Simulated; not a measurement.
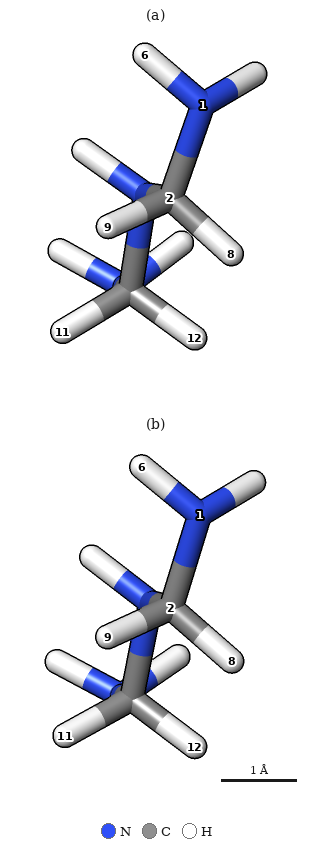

The structure of C2H9N3 before (top) and after (bottom) a relaxation, at one scale.

A stick model, seen from a free direction.

The start comes from PBE-D4/def2-SVP.

All numbers below come from an electronic-structure code, RKS PBE0-D4/def2-TZVP. Set-up: force threshold 0.005 eV/Å; at most 150 steps.

> Describe what moved and what it gained.

After 7 accepted moves (8 points after the start) the energy has fallen by 1.52 kcal/mol. The largest force component goes from 0.77 to 0.0013 eV/Å. The line search rejected the trial step at point 3 of the run, counted from 0. The atom that moves furthest after the best rigid fit is an H atom (0.12 Å). By element the largest moves are H 0.12 Å, N 0.08 Å, C 0.03 Å. Among the contacts that change: C–H 1.122 → 1.102 Å, H–N 1.029 → 1.012 Å, C–N 1.449 → 1.438 Å, C–N 1.464 → 1.455 Å.

Run time: a run of the PBE0-D4/def2-TZVP relaxation behind this (14 atoms in its input) took 28 s of wall time on 4 threads of Arm Neoverse V1. The host was shared, so the time is rough. The program was a development build.
